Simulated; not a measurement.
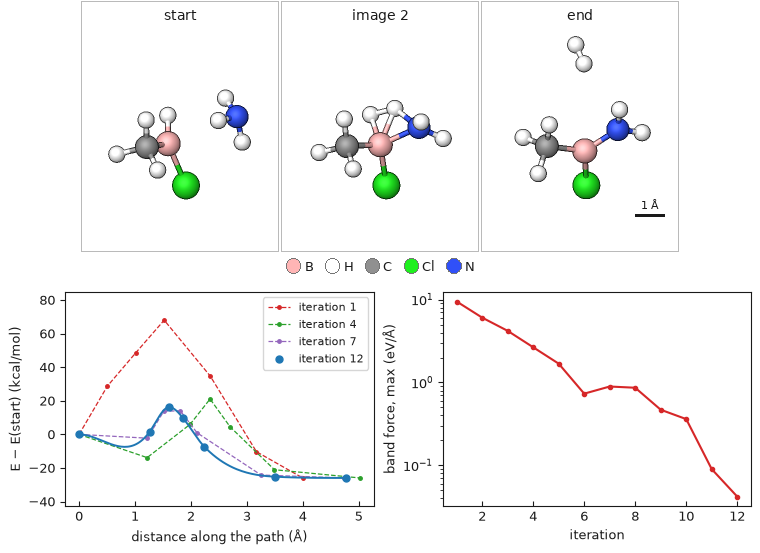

NEB run on CH7BClN, made up at the start of CH4BCl and NH₃. Images are numbered from 0 (start) to 6 (end). The plot follows the band through its iterations. The picture is a ball-and-stick view, seen from a free direction.

Method: RKS PBE0-D4/6-31G*. Settings: 5 movable images; climbing image; force threshold 0.05 eV/Å; iteration limit 60; starting path through a guess of the saddle point.

### Judge this run.

The run is converged, with reservations. The band converged in 12 iterations. The largest component of the band force went from 9.5 to 0.042 eV/Å. The climbing image converged on the top of the path. Its curvatures weren't checked. The first iteration put the highest image at 68.0 kcal/mol. The highest point, image 2, lies 16.3 kcal/mol above the start and 42.2 kcal/mol above the end; the end is at −25.9 kcal/mol relative to the start.

Limits of the set-up: the start holds two separate molecules, 2.3 Å apart at their closest, whose relative position is a soft coordinate.

Cost: 6.2 min on 1 thread of Arm Neoverse N1 (shared host), peak memory 0.16 GiB.
